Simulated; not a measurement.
**TiHClOF2: molecular dynamics (part 2 of 2)**

Continued. System: TiHClOF2. Method: RKS PBE-D4/def2-SVP. It belongs to a series of runs on one base structure; here: dynamics from the start.

Geometry of the input (Å):
```
Ti -0.1012  0.0514  -0.0482
O  -0.3800  0.1464  1.6951
H  -0.3297  -0.4819  2.4376
Cl 2.0640  -0.0752  -0.4470
F  -0.7898  1.4720  -0.7977
F  -0.8617  -1.3942  -0.6707
```

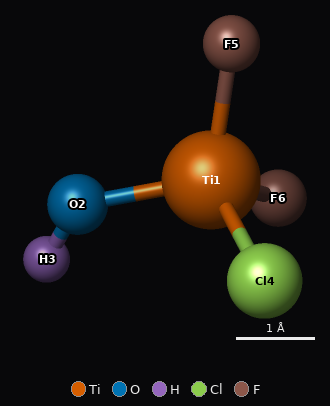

**Figure 1.** The geometry at step 43 of the log (ball-and-stick view, seen at a tilt; atoms are numbered from 1 in the order of the input).

The program's output, continued:
```
md step    99: t =    24.75 fs  T =   227.1 K  F+E_penalty+E_count = -43111.80207953 eV  E_kin = 0.176141 eV  (26 SCF iters)
these checks for a lower state are left out or cut short: starts, cluster_reference, orbital_swaps, neighbouring_geometries, increment
1072 factors; their error is unknown
mean field -43111.66368398 eV, -1584.3244182509 hartree, gradient 2.4e-5 eV, S^2 0.000000; 0 other end points of the search recorded, 0 dependent functions left out
the calculation of the forces begins
reference -43111.66378717 eV, -1584.3244220431 hartree; 33, 33 occupied and 63, 63 virtual orbitals, 1072 factors
1072 factors; their error is unknown
mean field evaluation 704: about -43104.8630 eV, gradient 5.6e1 eV
mean field -43111.66368398 eV, -1584.3244182509 hartree, gradient 2.4e-5 eV, S^2 0.000000; 1 other end points of the search recorded, 0 dependent functions left out
the calculation of the forces begins
reference -43111.66378717 eV, -1584.3244220431 hartree; 33, 33 occupied and 63, 63 virtual orbitals, 1072 factors
md step   100: t =    25.00 fs  T =   223.5 K  F+E_penalty+E_count = -43111.79942400 eV  E_kin = 0.173339 eV  (30 SCF iters)
```

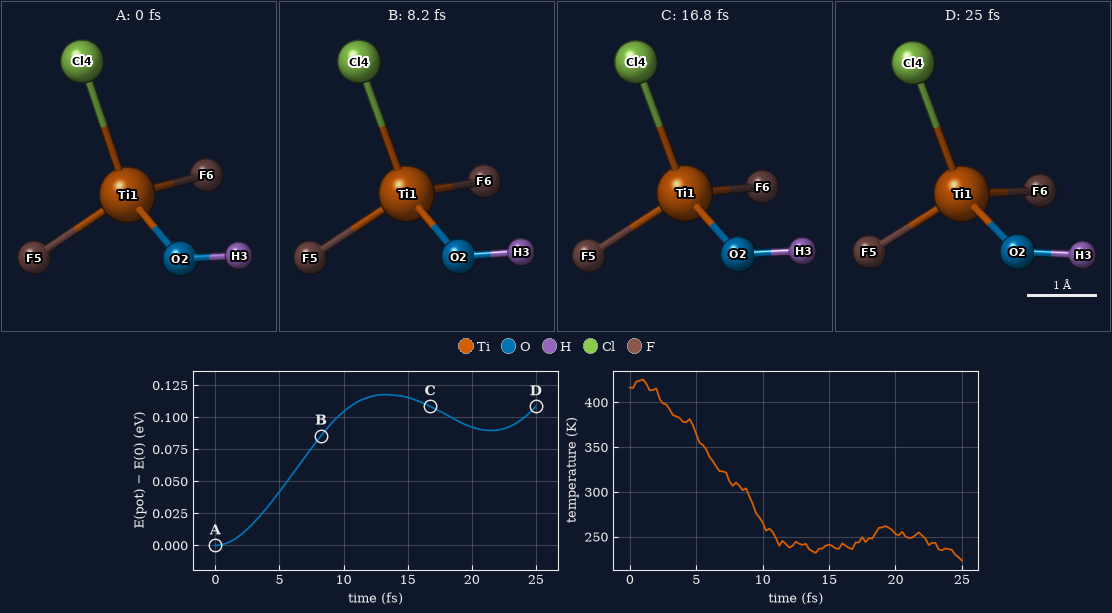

**Figure 2.** Frames of the molecular dynamics (ball-and-stick, seen at an oblique angle) above the curves, on which the letters mark them. The trajectory kept here has 101 frames over 25 fs. The temperature starts at 417 K, ranges from 224 to 426 K and averages 244 K over the second half. The potential energy ends 0.109 eV above its first value. After an unweighted best fit of the last frame on the first, the root-mean-square displacement is 0.14 Å.

```
Total energy: -43111.79952719 eV, -1584.3294103969 hartree
Atom 0 at    -0.090041     0.022103    -0.049503 Å, force     0.199474    -0.393042     0.883307 eV/Å
Atom 1 at    -0.224065     0.078126     1.742802 Å, force    -0.118396     0.197980    -0.725355 eV/Å
Atom 2 at    -0.381301    -0.652562     2.366133 Å, force    -0.023898    -0.033830     0.065844 eV/Å
Atom 3 at     2.092989    -0.003720    -0.451994 Å, force    -0.192304    -0.180382    -0.159976 eV/Å
Atom 4 at    -0.797327     1.369995    -0.867219 Å, force    -0.176040     0.624363    -0.020504 eV/Å
Atom 5 at    -1.061351    -1.328698    -0.583118 Å, force     0.311164    -0.215088    -0.043315 eV/Å
Dipole moment:    -0.136172    -0.252921     0.378328 e Å
```

Trajectory as extended XYZ (Å, eV, eV/Å), 15 of the 101 frames kept, from step=0 to step=100:
```
6
Properties=species:S:1:pos:R:3:forces:R:3 step=0 time_fs=0.0 energy=-43111.90793 temperature=416.7
Ti   -0.1012    0.0514   -0.0482   -0.0028   0.0078  -0.0036
O    -0.3800    0.1464    1.6951   -0.0003  -0.0033   0.0019
H    -0.3297   -0.4819    2.4376    0.0003   0.0020  -0.0046
Cl    2.0640   -0.0752   -0.4470    0.0006  -0.0001   0.0008
F    -0.7898    1.4720   -0.7977    0.0028  -0.0069   0.0034
F    -0.8617   -1.3942   -0.6707   -0.0006   0.0004   0.0021
6
Properties=species:S:1:pos:R:3:forces:R:3 step=7 time_fs=1.8 energy=-43111.90138 temperature=413.9
Ti   -0.0973    0.0450   -0.0450   -0.2196   0.5210  -0.3349
O    -0.3678    0.1427    1.6966   -0.0023  -0.1257   0.1902
H    -0.3284   -0.5079    2.4247   -0.0118   0.1122  -0.0969
Cl    2.0673   -0.0697   -0.4484   -0.0040  -0.0289  -0.0042
F    -0.7975    1.4755   -0.8079    0.2166  -0.4101   0.2461
F    -0.8796   -1.3870   -0.6653    0.0212  -0.0685  -0.0005
6
Properties=species:S:1:pos:R:3:forces:R:3 step=14 time_fs=3.5 energy=-43111.88462 temperature=384.5
Ti   -0.0936    0.0392   -0.0420   -0.4037   0.9503  -0.6034
O    -0.3559    0.1392    1.6990   -0.0064  -0.1988   0.2842
H    -0.3276   -0.5321    2.4111   -0.0181   0.1746  -0.1283
Cl    2.0709   -0.0639   -0.4493   -0.0175  -0.0554  -0.0085
F    -0.8046    1.4784   -0.8184    0.3999  -0.7469   0.4568
F    -0.8971   -1.3801   -0.6593    0.0458  -0.1238  -0.0008
6
Properties=species:S:1:pos:R:3:forces:R:3 step=21 time_fs=5.2 energy=-43111.86260 temperature=355.0
Ti   -0.0901    0.0339   -0.0391   -0.5698   1.2737  -0.8213
O    -0.3441    0.1352    1.7023   -0.0130  -0.1274   0.2033
H    -0.3268   -0.5515    2.3963   -0.0189   0.0933  -0.0096
Cl    2.0744   -0.0581   -0.4501   -0.0324  -0.0795  -0.0132
F    -0.8110    1.4799   -0.8280    0.5501  -1.0114   0.6314
F    -0.9149   -1.3738   -0.6535    0.0840  -0.1488   0.0094
6
Properties=species:S:1:pos:R:3:forces:R:3 step=29 time_fs=7.2 energy=-43111.83536 temperature=321.9
Ti   -0.0869    0.0287   -0.0362   -0.7100   1.5297  -1.0151
O    -0.3309    0.1306    1.7063   -0.0194  -0.0114   0.0824
H    -0.3276   -0.5736    2.3776   -0.0228  -0.0308   0.1449
Cl    2.0782   -0.0516   -0.4506   -0.0525  -0.1034  -0.0189
F    -0.8169    1.4792   -0.8383    0.6757  -1.2188   0.7837
F    -0.9343   -1.3672   -0.6465    0.1289  -0.1652   0.0230
6
Properties=species:S:1:pos:R:3:forces:R:3 step=36 time_fs=9.0 energy=-43111.81326 temperature=295.1
Ti   -0.0843    0.0248   -0.0342   -0.7984   1.6713  -1.1335
O    -0.3195    0.1260    1.7097   -0.0232  -0.0116   0.0752
H    -0.3267   -0.5934    2.3648   -0.0277  -0.0321   0.1641
Cl    2.0818   -0.0457   -0.4508   -0.0734  -0.1226  -0.0244
F    -0.8200    1.4771   -0.8466    0.7516  -1.3369   0.8833
F    -0.9507   -1.3620   -0.6402    0.1711  -0.1681   0.0353
6
Properties=species:S:1:pos:R:3:forces:R:3 step=43 time_fs=10.8 energy=-43111.79790 temperature=255.6
Ti   -0.0820    0.0220   -0.0333   -0.8720   1.7072  -1.1787
O    -0.3078    0.1212    1.7130   -0.0302  -0.1379   0.1620
H    -0.3243   -0.6126    2.3574   -0.0273   0.0998   0.0547
Cl    2.0851   -0.0405   -0.4508   -0.0886  -0.1380  -0.0335
F    -0.8223    1.4727   -0.8534    0.7941  -1.3847   0.9430
F    -0.9665   -1.3577   -0.6341    0.2241  -0.1465   0.0525
6
Properties=species:S:1:pos:R:3:forces:R:3 step=50 time_fs=12.5 energy=-43111.79088 temperature=244.5
Ti   -0.0801    0.0199   -0.0333   -0.9101   1.6669  -1.1350
O    -0.2962    0.1163    1.7168   -0.0372  -0.1845   0.1445
H    -0.3240   -0.6270    2.3523   -0.0246   0.1564   0.0097
Cl    2.0880   -0.0360   -0.4507   -0.1012  -0.1502  -0.0453
F    -0.8231    1.4658   -0.8586    0.8009  -1.3632   0.9619
F    -0.9814   -1.3537   -0.6277    0.2723  -0.1254   0.0643
6
Properties=species:S:1:pos:R:3:forces:R:3 step=57 time_fs=14.2 energy=-43111.79100 temperature=236.7
Ti   -0.0789    0.0184   -0.0343   -0.9128   1.5754  -1.0086
O    -0.2848    0.1112    1.7210   -0.0390  -0.0976  -0.0174
H    -0.3268   -0.6363    2.3476   -0.0261   0.0819   0.0727
Cl    2.0902   -0.0308   -0.4506   -0.1094  -0.1610  -0.0603
F    -0.8225    1.4568   -0.8625    0.7764  -1.2857   0.9460
F    -0.9954   -1.3499   -0.6211    0.3108  -0.1131   0.0675
6
Properties=species:S:1:pos:R:3:forces:R:3 step=64 time_fs=16.0 energy=-43111.79598 temperature=242.6
Ti   -0.0786    0.0174   -0.0359   -0.8788   1.4247  -0.8044
O    -0.2740    0.1060    1.7259   -0.0377  -0.0075  -0.2076
H    -0.3302   -0.6446    2.3447   -0.0293   0.0082   0.1272
Cl    2.0917   -0.0261   -0.4504   -0.1170  -0.1697  -0.0766
F    -0.8207    1.4459   -0.8656    0.7202  -1.1508   0.8963
F    -1.0089   -1.3463   -0.6144    0.3426  -0.1050   0.0652
6
Properties=species:S:1:pos:R:3:forces:R:3 step=71 time_fs=17.8 energy=-43111.80432 temperature=244.1
Ti   -0.0795    0.0171   -0.0381   -0.7879   1.2133  -0.5333
O    -0.2635    0.1008    1.7310   -0.0499  -0.0385  -0.3002
H    -0.3369   -0.6519    2.3478   -0.0215   0.0628   0.0644
Cl    2.0926   -0.0212   -0.4504   -0.1286  -0.1760  -0.0936
F    -0.8182    1.4333   -0.8677    0.6280  -0.9522   0.8085
F    -1.0214   -1.3428   -0.6078    0.3599  -0.1094   0.0542
6
Properties=species:S:1:pos:R:3:forces:R:3 step=79 time_fs=19.8 energy=-43111.81462 temperature=257.6
Ti   -0.0815    0.0182   -0.0414   -0.6049   0.8681  -0.1491
O    -0.2520    0.0947    1.7362   -0.0736  -0.0701  -0.3944
H    -0.3473   -0.6571    2.3541   -0.0076   0.1302  -0.0176
Cl    2.0929   -0.0161   -0.4508   -0.1412  -0.1795  -0.1144
F    -0.8139    1.4167   -0.8686    0.4652  -0.6204   0.6447
F    -1.0342   -1.3386   -0.5999    0.3621  -0.1283   0.0307
6
Properties=species:S:1:pos:R:3:forces:R:3 step=86 time_fs=21.5 energy=-43111.81824 temperature=251.9
Ti   -0.0838    0.0196   -0.0443   -0.3869   0.4885   0.2078
O    -0.2423    0.0893    1.7399   -0.0995  -0.0697  -0.4704
H    -0.3583   -0.6583    2.3610    0.0048   0.1652  -0.0718
Cl    2.0932   -0.0117   -0.4514   -0.1565  -0.1804  -0.1308
F    -0.8090    1.4013   -0.8684    0.2813  -0.2577   0.4566
F    -1.0439   -1.3353   -0.5936    0.3567  -0.1459   0.0087
6
Properties=species:S:1:pos:R:3:forces:R:3 step=93 time_fs=23.2 energy=-43111.81374 temperature=235.9
Ti   -0.0867    0.0209   -0.0472   -0.1123   0.0654   0.5632
O    -0.2332    0.0836    1.7422   -0.1108   0.0523  -0.6123
H    -0.3691   -0.6566    2.3643   -0.0040   0.0781  -0.0172
Cl    2.0931   -0.0075   -0.4519   -0.1726  -0.1807  -0.1463
F    -0.8032    1.3856   -0.8679    0.0633   0.1643   0.2309
F    -1.0529   -1.3318   -0.5881    0.3365  -0.1794  -0.0183
6
Properties=species:S:1:pos:R:3:forces:R:3 step=100 time_fs=25.0 energy=-43111.79942 temperature=223.5
Ti   -0.0900    0.0221   -0.0495    0.1995  -0.3930   0.8833
O    -0.2241    0.0781    1.7428   -0.1184   0.1980  -0.7254
H    -0.3813   -0.6526    2.3661   -0.0239  -0.0338   0.0658
Cl    2.0930   -0.0037   -0.4520   -0.1923  -0.1804  -0.1600
F    -0.7973    1.3700   -0.8672   -0.1760   0.6244  -0.0205
F    -1.0614   -1.3287   -0.5831    0.3112  -0.2151  -0.0433
```

Results in brief:

- outcome: finished
- mean temperature over the second half: 244 K
- trajectory: 100 steps, 25 fs
- ensemble: nvt_langevin
- temperature in the input: 500.0 K
- time step: 0.25 fs
- potential energy (last step): −43111.7995 eV
- mean-field energy (last step): −43111.6638 eV
- largest force (length of the vector) (last step): 0.987 eV/Å
- wall time: 75 s (CPU time 2.4 min)
- peak memory: 0.16 GiB

Notes:

So short a trajectory is not equilibrated. The logged temperature at the start can lie below the typed one, since it is counted over all degrees of freedom. The mean temperature stays far from the 500 K of the thermostat over the second half: the run isn't equilibrated.

Hardware used: 2 threads of AMD EPYC 9R45 (Zen 5). The host was shared, and the program was a development build.
